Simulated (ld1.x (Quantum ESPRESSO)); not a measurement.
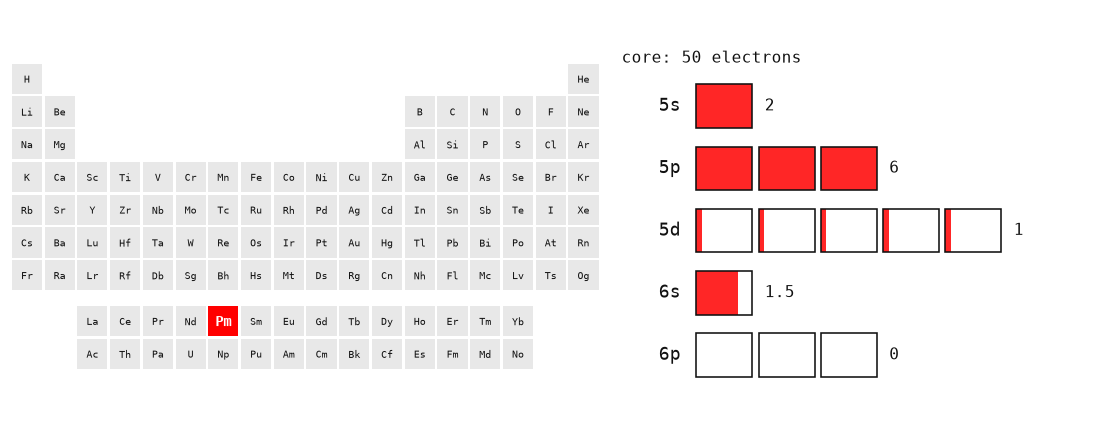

Left, the place of promethium in the periodic table; right, the valence shells of the reference configuration: a box for each of the 2l + 1 orbitals, shaded by the share of the shell that is filled, with the electron count at the right.

# Run report: Pm, pseudopotential generation (part 1 of 2)

Promethium (Pm, Z = 61), core [Kr] 4d10 4f4, reference valence 5s2 5p6 5d1 6s1.5 6p0 (an ion of charge +0.5), valence charge 11. Computed at this level: TM potential, LDA (PZ), scalar-relativistic, made with ld1.x (Quantum ESPRESSO) 7.5.

**The input**
```
 &input
   title='Pm', zed=61., rel=1, dft='PZ', iswitch=3,
   config='[Xe] 4f4 5d1 5f-2 6s1.5 6p0',
   nld=4, rlderiv=2.60, eminld=-6.0, emaxld=5.0, deld=0.02
 /
 &inputp
   pseudotype=2, tm=.true., lloc=0,
   nlcc=.false.,
   file_pseudopw='Pm.UPF', file_wfcaegen='ae.wfc', file_wfcncgen='nc.wfc', file_beta='beta', file_chi='chi'
 /
4
5P  2  1   6.00   0.00  1.75  1.75  0.0
5D  3  2   1.00   0.00  2.40  2.40  0.0
5F  4  3  -2.00   0.10  1.80  1.80  0.0
5S  1  0   2.00   0.00  1.95  1.95  0.0
 &test
   configts(1)='5s2 5p6 5d1 6s1.5 6p0'
 /
```

**Input of the test run**
```
 &input
   title='Pm', zed=61., rel=1, dft='PZ', iswitch=2,
   config='[Xe] 4f4 5d1 5f-2 6s1.5 6p0'
 /
 &test
   file_pseudo='Pm.UPF', nconf=8,
   configts(1)='5s2 5p6 5d1 6s1.5 6p0',
   configts(2)='5s2 5p6 5d1 6s2 6p0',
   configts(3)='5s2 5p6 5d1 6s1 6p0',
   configts(4)='5s2 5p6 5d1 6s0 6p0',
   configts(5)='5s2 5p6 5d2 6s1 6p0',
   configts(6)='5s2 5p6 5d0 6s0 6p0',
   configts(7)='5s2 5p6 5d2 6s0 6p0',
   configts(8)='5s2 5p6 5d1 6s0 6p2'
 /
```

Hardware: 1 CPU thread, shared host.

Run as:
```bash
ld1.x < Pm.in > Pm.out
```

**The program's output**
```
     Program LD1 v.7.5
     --------------------------- All-electron run ----------------------------

     Pm
     scalar relativistic calculation

     atomic number is 61.00
     dft =PZ   lsd =0 sic =0 latt =0  beta=0.20 tr2=1.0E-14
     Exchange-correlation= PZ
                           (   1   1   0   0   0   0   0)
     mesh =1259 r(mesh) = 100.89962 a.u. xmin = -7.00 dx = 0.01250
     1 Ry =  13.60569312 eV, c = 137.03599908

     n l     nl                  e(Ry)          e(Ha)          e(eV)
     1 0     1S 1( 2.00)     -3306.6496     -1653.3248    -44989.2595
     2 0     2S 1( 2.00)      -538.2942      -269.1471     -7323.8653
     2 1     2P 1( 6.00)      -481.0000      -240.5000     -6544.3382
     3 0     3S 1( 2.00)      -117.9602       -58.9801     -1604.9297
     3 1     3P 1( 6.00)       -99.9700       -49.9850     -1360.1618
     4 0     4S 1( 2.00)       -23.9986       -11.9993      -326.5178
     4 1     4P 1( 6.00)       -18.0797        -9.0399      -245.9874
     3 2     3D 1(10.00)       -75.2499       -37.6250     -1023.8276
     5 0     5S 1( 2.00)        -3.5503        -1.7751       -48.3043
     5 1     5P 1( 6.00)        -2.0865        -1.0433       -28.3888
     4 2     4D 1(10.00)        -9.7145        -4.8572      -132.1724
     4 3     4F 1( 4.00)        -0.7834        -0.3917       -10.6582
     5 2     5D 1( 1.00)        -0.4231        -0.2116        -5.7572
     6 0     6S 1( 1.50)        -0.4808        -0.2404        -6.5420
     6 1     6P 1( 0.00)        -0.2571        -0.1285        -3.4976

     final scf error:  7.6E-15 reached in  29 iterations

     Etot =  -20026.657732 Ry,  -10013.328866 Ha, -272476.559380 eV

     Ekin =   21356.867951 Ry,   10678.433976 Ha,  290574.991416 eV
     Encl =  -48670.802811 Ry,  -24335.401406 Ha, -662200.007101 eV
     Eh   =    7729.560505 Ry,    3864.780253 Ha,  105166.028212 eV
     Exc  =    -442.283377 Ry,    -221.141689 Ha,   -6017.571907 eV

     normalization and overlap integrals

     s(1S/1S) =  1.000000  <r> =   0.0232  <r2> =    0.0007  r(max) =   0.0148
     s(2S/2S) =  1.000000  <r> =   0.0990  <r2> =    0.0116  r(max) =   0.0843
     s(2P/2P) =  1.000000  <r> =   0.0871  <r2> =    0.0093  r(max) =   0.0673
     s(3S/3S) =  1.000000  <r> =   0.2609  <r2> =    0.0777  r(max) =   0.2379
     s(3P/3P) =  1.000000  <r> =   0.2590  <r2> =    0.0778  r(max) =   0.2350
     s(4S/4S) =  1.000000  <r> =   0.5923  <r2> =    0.3960  r(max) =   0.5497
     s(4P/4P) =  1.000000  <r> =   0.6267  <r2> =    0.4468  r(max) =   0.5779
     s(3D/3D) =  1.000000  <r> =   0.2364  <r2> =    0.0658  r(max) =   0.1924
     s(5S/5S) =  1.000000  <r> =   1.4150  <r2> =    2.2519  r(max) =   1.2701
     s(5P/5P) =  1.000000  <r> =   1.6497  <r2> =    3.0906  r(max) =   1.4393
     s(4D/4D) =  1.000000  <r> =   0.6852  <r2> =    0.5446  r(max) =   0.6000
     s(4F/4F) =  1.000000  <r> =   0.9574  <r2> =    1.2064  r(max) =   0.6229
     s(5D/5D) =  1.000000  <r> =   2.7285  <r2> =    8.9181  r(max) =   2.0424
     s(6S/6S) =  1.000000  <r> =   3.9258  <r2> =   17.3597  r(max) =   3.4097
     s(6P/6P) =  1.000000  <r> =   5.0963  <r2> =   29.3541  r(max) =   4.4332

     ------------------------ End of All-electron run ------------------------

     --------------------- Generating NC pseudopotential ---------------------

      Generating local pot.: lloc=0, matching radius rcloc =   1.9500

      Wfc   5P  rcut= 1.758  Using Troullier-Martins method

      Wfc   5D  rcut= 2.373  Using Troullier-Martins method

      Wfc   5F  rcut= 1.802  Using Troullier-Martins method

     ------------------- End of pseudopotential generation -------------------

     --------------------------- All-electron run ----------------------------

     Pm
     scalar relativistic calculation

     atomic number is 61.00
     dft =PZ   lsd =0 sic =0 latt =0  beta=0.20 tr2=1.0E-14
     Exchange-correlation= PZ
                           (   1   1   0   0   0   0   0)
     mesh =1259 r(mesh) = 100.89962 a.u. xmin = -7.00 dx = 0.01250
     1 Ry =  13.60569312 eV, c = 137.03599908

     n l     nl                  e(Ry)          e(Ha)          e(eV)
     1 0     1S 1( 2.00)     -3306.6496     -1653.3248    -44989.2595
     2 0     2S 1( 2.00)      -538.2942      -269.1471     -7323.8653
     2 1     2P 1( 6.00)      -481.0000      -240.5000     -6544.3382
     3 0     3S 1( 2.00)      -117.9602       -58.9801     -1604.9297
     3 1     3P 1( 6.00)       -99.9700       -49.9850     -1360.1618
     4 0     4S 1( 2.00)       -23.9986       -11.9993      -326.5178
     4 1     4P 1( 6.00)       -18.0797        -9.0399      -245.9874
     3 2     3D 1(10.00)       -75.2499       -37.6250     -1023.8276
     5 0     5S 1( 2.00)        -3.5503        -1.7751       -48.3043
     5 1     5P 1( 6.00)        -2.0865        -1.0433       -28.3888
     4 2     4D 1(10.00)        -9.7145        -4.8572      -132.1724
     4 3     4F 1( 4.00)        -0.7834        -0.3917       -10.6582
     5 2     5D 1( 1.00)        -0.4231        -0.2116        -5.7572
     6 0     6S 1( 1.50)        -0.4808        -0.2404        -6.5420
     6 1     6P 1( 0.00)        -0.2571        -0.1285        -3.4976

     final scf error:  7.6E-15 reached in  29 iterations

     Etot =  -20026.657732 Ry,  -10013.328866 Ha, -272476.559380 eV

     Ekin =   21356.867951 Ry,   10678.433976 Ha,  290574.991416 eV
     Encl =  -48670.802811 Ry,  -24335.401406 Ha, -662200.007101 eV
     Eh   =    7729.560505 Ry,    3864.780253 Ha,  105166.028212 eV
     Exc  =    -442.283377 Ry,    -221.141689 Ha,   -6017.571907 eV

     normalization and overlap integrals

     s(1S/1S) =  1.000000  <r> =   0.0232  <r2> =    0.0007  r(max) =   0.0148
     s(2S/2S) =  1.000000  <r> =   0.0990  <r2> =    0.0116  r(max) =   0.0843
     s(2P/2P) =  1.000000  <r> =   0.0871  <r2> =    0.0093  r(max) =   0.0673
     s(3S/3S) =  1.000000  <r> =   0.2609  <r2> =    0.0777  r(max) =   0.2379
     s(3P/3P) =  1.000000  <r> =   0.2590  <r2> =    0.0778  r(max) =   0.2350
     s(4S/4S) =  1.000000  <r> =   0.5923  <r2> =    0.3960  r(max) =   0.5497
     s(4P/4P) =  1.000000  <r> =   0.6267  <r2> =    0.4468  r(max) =   0.5779
     s(3D/3D) =  1.000000  <r> =   0.2364  <r2> =    0.0658  r(max) =   0.1924
     s(5S/5S) =  1.000000  <r> =   1.4150  <r2> =    2.2519  r(max) =   1.2701
     s(5P/5P) =  1.000000  <r> =   1.6497  <r2> =    3.0906  r(max) =   1.4393
     s(4D/4D) =  1.000000  <r> =   0.6852  <r2> =    0.5446  r(max) =   0.6000
     s(4F/4F) =  1.000000  <r> =   0.9574  <r2> =    1.2064  r(max) =   0.6229
     s(5D/5D) =  1.000000  <r> =   2.7285  <r2> =    8.9181  r(max) =   2.0424
     s(6S/6S) =  1.000000  <r> =   3.9258  <r2> =   17.3597  r(max) =   3.4097
     s(6P/6P) =  1.000000  <r> =   5.0963  <r2> =   29.3541  r(max) =   4.4332

     ------------------------ End of All-electron run ------------------------

     Computing logarithmic derivative in   2.60621
     Computing logarithmic derivative in   2.60621
     Computing the partial wave expansion
       no projector for channel:   0
     R is outside the sphere for l=    1 j= 0.00
     R is outside the sphere for l=    2 j= 0.00
     R is outside the sphere for l=    3 j= 0.00

     ---------------------- Testing the pseudopotential ----------------------

     Pm
     scalar relativistic calculation

     atomic number is 61.00   valence charge is 11.00
     dft =PZ   lsd =0 sic =0 latt =0  beta=0.20 tr2=1.0E-14
     mesh =1259 r(mesh) = 100.89962 xmin = -7.00 dx = 0.01250

     n l     nl             e AE (Ry)        e PS (Ry)    De AE-PS (Ry)
     1 0     5S   1( 2.00)       -3.55030       -3.55030        0.00000
     2 1     5P   1( 6.00)       -2.08654       -2.08655        0.00001
     3 2     5D   1( 1.00)       -0.42315       -0.42315       -0.00000
     2 0     6S   1( 1.50)       -0.48083       -0.51228        0.03146  !
     3 1     6P   1( 0.00)       -0.25707       -0.25856        0.00149

     eps = 5.5E-15  iter = 13

     Etot =  -20026.657732 Ry,  -10013.328866 Ha, -272476.559380 eV
     Etotps =   -69.746070 Ry,     -34.873035 Ha,    -948.943619 eV

     Ekin =      17.751551 Ry,       8.875775 Ha,     241.522154 eV
     Encl =    -131.675373 Ry,     -65.837687 Ha,   -1791.534722 eV
     Ehrt =      51.565740 Ry,      25.782870 Ha,     701.587637 eV
     Ecxc =      -8.551903 Ry,      -4.275951 Ha,    -116.354565 eV
     Epseu=       1.163916 Ry,       0.581958 Ha,      15.835877 eV

     ---------------------- End of pseudopotential test ----------------------
```

**Output of the test run (extracts)**
```
     ---------------------- Testing the pseudopotential ----------------------

     Pm
     scalar relativistic calculation

     atomic number is 61.00   valence charge is 11.00
     dft =PZ   lsd =0 sic =0 latt =0  beta=0.20 tr2=1.0E-14
     mesh =1259 r(mesh) = 100.89962 xmin = -7.00 dx = 0.01250

     n l     nl             e AE (Ry)        e PS (Ry)    De AE-PS (Ry)
     1 0     5S   1( 2.00)       -3.55030       -3.55030        0.00000
     2 1     5P   1( 6.00)       -2.08654       -2.08655        0.00001
     3 2     5D   1( 1.00)       -0.42315       -0.42315       -0.00000
     2 0     6S   1( 1.50)       -0.48083       -0.51228        0.03146  !
     3 1     6P   1( 0.00)       -0.25707       -0.25856        0.00149

     eps = 6.0E-15  iter = 13

     Etot =  -20026.657732 Ry,  -10013.328866 Ha, -272476.559380 eV
     Etotps =   -69.746070 Ry,     -34.873035 Ha,    -948.943619 eV

     Ekin =      17.751551 Ry,       8.875775 Ha,     241.522154 eV
     Encl =    -131.675373 Ry,     -65.837687 Ha,   -1791.534721 eV
     Ehrt =      51.565740 Ry,      25.782870 Ha,     701.587637 eV
     Ecxc =      -8.551903 Ry,      -4.275951 Ha,    -116.354565 eV
     Epseu=       1.163916 Ry,       0.581958 Ha,      15.835877 eV

     ---------------------- End of pseudopotential test ----------------------

     ---------------------- Testing the pseudopotential ----------------------

     Pm
     scalar relativistic calculation

     atomic number is 61.00   valence charge is 11.00
     dft =PZ   lsd =0 sic =0 latt =0  beta=0.20 tr2=1.0E-14
     mesh =1259 r(mesh) = 100.89962 xmin = -7.00 dx = 0.01250

     n l     nl             e AE (Ry)        e PS (Ry)    De AE-PS (Ry)
     1 0     5S   1( 2.00)       -3.33217       -3.32159       -0.01058  !
     2 1     5P   1( 6.00)       -1.86891       -1.85936       -0.00955  !
     3 2     5D   1( 1.00)       -0.21915       -0.21303       -0.00612  !
     2 0     6S   1( 2.00)       -0.29972       -0.32335        0.02363  !
     3 1     6P   1( 0.00)       -0.10306       -0.10235       -0.00071

     eps = 3.3E-15  iter = 17

     Etot =  -20026.852276 Ry,  -10013.426138 Ha, -272479.206291 eV
     Etotps =   -69.954373 Ry,     -34.977187 Ha,    -951.777735 eV
     dEtot_ae =      -0.194544 Ry
     dEtot_ps =      -0.208304 Ry,   Delta E=       0.013759 Ry

     Ekin =      17.789322 Ry,       8.894661 Ha,     242.036055 eV
     Encl =    -134.160851 Ry,     -67.080426 Ha,   -1825.351374 eV
     Ehrt =      53.972827 Ry,      26.986413 Ha,     734.337719 eV
     Ecxc =      -8.706405 Ry,      -4.353202 Ha,    -118.456673 eV
     Epseu=       1.150734 Ry,       0.575367 Ha,      15.656538 eV

     ---------------------- End of pseudopotential test ----------------------

     ---------------------- Testing the pseudopotential ----------------------

     Pm
     scalar relativistic calculation

     atomic number is 61.00   valence charge is 11.00
     dft =PZ   lsd =0 sic =0 latt =0  beta=0.20 tr2=1.0E-14
     mesh =1259 r(mesh) = 100.89962 xmin = -7.00 dx = 0.01250

     n l     nl             e AE (Ry)        e PS (Ry)    De AE-PS (Ry)
     1 0     5S   1( 2.00)       -3.78927       -3.80246        0.01319  !
     2 1     5P   1( 6.00)       -2.32443       -2.33615        0.01172  !
     3 2     5D   1( 1.00)       -0.64429       -0.65187        0.00758  !
     2 0     6S   1( 1.00)       -0.67324       -0.71413        0.04090  !
     3 1     6P   1( 0.00)       -0.42346       -0.42814        0.00468

     eps = 4.3E-15  iter = 14

     Etot =  -20026.369675 Ry,  -10013.184837 Ha, -272472.640160 eV
     Etotps =   -69.439936 Ry,     -34.719968 Ha,    -944.778463 eV
     dEtot_ae =       0.288057 Ry
     dEtot_ps =       0.306133 Ry,   Delta E=      -0.018076 Ry

     Ekin =      17.669064 Ry,       8.834532 Ha,     240.399860 eV
     Encl =    -128.935544 Ry,     -64.467772 Ha,   -1754.257448 eV
     Ehrt =      49.032973 Ry,      24.516486 Ha,     667.127578 eV
     Ecxc =      -8.384783 Ry,      -4.192392 Ha,    -114.080787 eV
     Epseu=       1.178355 Ry,       0.589177 Ha,      16.032335 eV

     ---------------------- End of pseudopotential test ----------------------

     ---------------------- Testing the pseudopotential ----------------------

     Pm
     scalar relativistic calculation

     atomic number is 61.00   valence charge is 11.00
     dft =PZ   lsd =0 sic =0 latt =0  beta=0.20 tr2=1.0E-14
     mesh =1259 r(mesh) = 100.89962 xmin = -7.00 dx = 0.01250

     n l     nl             e AE (Ry)        e PS (Ry)    De AE-PS (Ry)
     1 0     5S   1( 2.00)       -4.31826       -4.36756        0.04930  !
     2 1     5P   1( 6.00)       -2.84931       -2.89250        0.04319  !
     3 2     5D   1( 1.00)       -1.12495       -1.15359        0.02863  !
     2 0     6S   1( 0.00)       -1.07186       -1.14001        0.06815  !
     3 1     6P   1( 0.00)       -0.76601       -0.78251        0.01650  !

     eps = 9.3E-15  iter = 20

     Etot =  -20025.496954 Ry,  -10012.748477 Ha, -272460.766192 eV
     Etotps =   -68.513862 Ry,     -34.256931 Ha,    -932.178574 eV
     dEtot_ae =       1.160778 Ry
     dEtot_ps =       1.232208 Ry,   Delta E=      -0.071430 Ry

     Ekin =      17.370625 Ry,       8.685312 Ha,     236.339388 eV
     Encl =    -122.809156 Ry,     -61.404578 Ha,   -1670.903695 eV
     Ehrt =      43.745519 Ry,      21.872759 Ha,     595.188105 eV
     Ecxc =      -8.034282 Ry,      -4.017141 Ha,    -109.311971 eV
     Epseu=       1.213433 Ry,       0.606717 Ha,      16.509599 eV

     ---------------------- End of pseudopotential test ----------------------

     ---------------------- Testing the pseudopotential ----------------------

     Pm
     scalar relativistic calculation

     atomic number is 61.00   valence charge is 11.00
     dft =PZ   lsd =0 sic =0 latt =0  beta=0.20 tr2=1.0E-14
     mesh =1259 r(mesh) = 100.89962 xmin = -7.00 dx = 0.01250

     n l     nl             e AE (Ry)        e PS (Ry)    De AE-PS (Ry)
     1 0     5S   1( 2.00)       -3.21983       -3.22825        0.00842  !
     2 1     5P   1( 6.00)       -1.76369       -1.77087        0.00718  !
     3 2     5D   1( 2.00)       -0.15377       -0.15805        0.00429
     2 0     6S   1( 1.00)       -0.26434       -0.29100        0.02666  !
     3 1     6P   1( 0.00)       -0.08566       -0.08868        0.00302

     eps = 6.0E-15  iter = 17

     Etot =  -20026.755881 Ry,  -10013.377940 Ha, -272477.894765 eV
     Etotps =   -69.832083 Ry,     -34.916041 Ha,    -950.113886 eV
     dEtot_ae =      -0.098149 Ry
     dEtot_ps =      -0.086013 Ry,   Delta E=      -0.012136 Ry

     Ekin =      18.388777 Ry,       9.194389 Ha,     250.192061 eV
     Encl =    -135.498252 Ry,     -67.749126 Ha,   -1843.547640 eV
     Ehrt =      54.864084 Ry,      27.432042 Ha,     746.463890 eV
     Ecxc =      -8.844811 Ry,      -4.422406 Ha,    -120.339786 eV
     Epseu=       1.258120 Ry,       0.629060 Ha,      17.117589 eV

     ---------------------- End of pseudopotential test ----------------------

     ---------------------- Testing the pseudopotential ----------------------

     Pm
     scalar relativistic calculation

     atomic number is 61.00   valence charge is 11.00
     dft =PZ   lsd =0 sic =0 latt =0  beta=0.20 tr2=1.0E-14
     mesh =1259 r(mesh) = 100.89962 xmin = -7.00 dx = 0.01250

     n l     nl             e AE (Ry)        e PS (Ry)    De AE-PS (Ry)
     1 0     5S   1( 2.00)       -5.10897       -5.17489        0.06592  !
     2 1     5P   1( 6.00)       -3.61864       -3.67566        0.05702  !
     3 2     5D   1( 0.00)       -1.79841       -1.83660        0.03819  !
     2 0     6S   1( 0.00)       -1.59084       -1.69061        0.09977  !
     3 1     6P   1( 0.00)       -1.21365       -1.23599        0.02234  !

     eps = 5.8E-15  iter = 17

     Etot =  -20024.041828 Ry,  -10012.020914 Ha, -272440.968198 eV
     Etotps =   -67.025154 Ry,     -33.512577 Ha,    -911.923680 eV
     dEtot_ae =       2.615904 Ry
     dEtot_ps =       2.720915 Ry,   Delta E=      -0.105012 Ry

     Ekin =      15.806836 Ry,       7.903418 Ha,     215.062962 eV
     Encl =    -113.399945 Ry,     -56.699973 Ha,   -1542.884858 eV
     Ehrt =      36.889871 Ry,      18.444936 Ha,     501.912265 eV
     Ecxc =      -7.359000 Ry,      -3.679500 Ha,    -100.124296 eV
     Epseu=       1.037084 Ry,       0.518542 Ha,      14.110247 eV

     ---------------------- End of pseudopotential test ----------------------

     ---------------------- Testing the pseudopotential ----------------------

     Pm
     scalar relativistic calculation

     atomic number is 61.00   valence charge is 11.00
     dft =PZ   lsd =0 sic =0 latt =0  beta=0.20 tr2=1.0E-14
     mesh =1259 r(mesh) = 100.89962 xmin = -7.00 dx = 0.01250

     n l     nl             e AE (Ry)        e PS (Ry)    De AE-PS (Ry)
     1 0     5S   1( 2.00)       -3.63947       -3.67363        0.03416  !
     2 1     5P   1( 6.00)       -2.18383       -2.21403        0.03019  !
     3 2     5D   1( 2.00)       -0.54507       -0.56463        0.01955  !
     2 0     6S   1( 0.00)       -0.60911       -0.65417        0.04506  !
     3 1     6P   1( 0.00)       -0.37468       -0.38562        0.01094  !

     eps = 8.7E-15  iter = 26

     Etot =  -20026.322446 Ry,  -10013.161223 Ha, -272471.997580 eV
     Etotps =   -69.363477 Ry,     -34.681738 Ha,    -943.738176 eV
     dEtot_ae =       0.335286 Ry
     dEtot_ps =       0.382593 Ry,   Delta E=      -0.047307 Ry

     Ekin =      18.408010 Ry,       9.204005 Ha,     250.453738 eV
     Encl =    -130.742237 Ry,     -65.371118 Ha,   -1778.838748 eV
     Ehrt =      50.247432 Ry,      25.123716 Ha,     683.651141 eV
     Ecxc =      -8.589362 Ry,      -4.294681 Ha,    -116.864228 eV
     Epseu=       1.312680 Ry,       0.656340 Ha,      17.859920 eV

     ---------------------- End of pseudopotential test ----------------------

     ---------------------- Testing the pseudopotential ----------------------

     Pm
     scalar relativistic calculation

     atomic number is 61.00   valence charge is 11.00
     dft =PZ   lsd =0 sic =0 latt =0  beta=0.20 tr2=1.0E-14
     mesh =1259 r(mesh) = 100.89962 xmin = -7.00 dx = 0.01250

     n l     nl             e AE (Ry)        e PS (Ry)    De AE-PS (Ry)
     1 0     5S   1( 2.00)       -3.50569       -3.53912        0.03343  !
     2 1     5P   1( 6.00)       -2.03961       -2.06839        0.02878  !
     3 2     5D   1( 1.00)       -0.35695       -0.37403        0.01708  !
     2 0     6S   1( 0.00)       -0.39663       -0.44065        0.04402  !
     3 1     6P   1( 2.00)       -0.17757       -0.18662        0.00905  !

     eps = 1.7E-15  iter = 19

     Etot =  -20026.437188 Ry,  -10013.218594 Ha, -272473.558727 eV
     Etotps =   -69.480533 Ry,     -34.740266 Ha,    -945.330804 eV
     dEtot_ae =       0.220544 Ry
     dEtot_ps =       0.265537 Ry,   Delta E=      -0.044993 Ry

     Ekin =      17.931100 Ry,       8.965550 Ha,     243.965042 eV
     Encl =    -131.950416 Ry,     -65.975208 Ha,   -1795.276874 eV
     Ehrt =      51.865838 Ry,      25.932919 Ha,     705.670669 eV
     Ecxc =      -8.520390 Ry,      -4.260195 Ha,    -115.925812 eV
     Epseu=       1.193336 Ry,       0.596668 Ha,      16.236170 eV

     ---------------------- End of pseudopotential test ----------------------
```

(Continued in part 2.) Outcome of the run: generated, with a ghost state; the pseudo-atom misses its reference levels by up to 0.43 eV (6s, which has no pseudo-wave of its own).

Time and hardware: the calculation behind this took 6.8 s of wall time on one thread (processor not recorded).
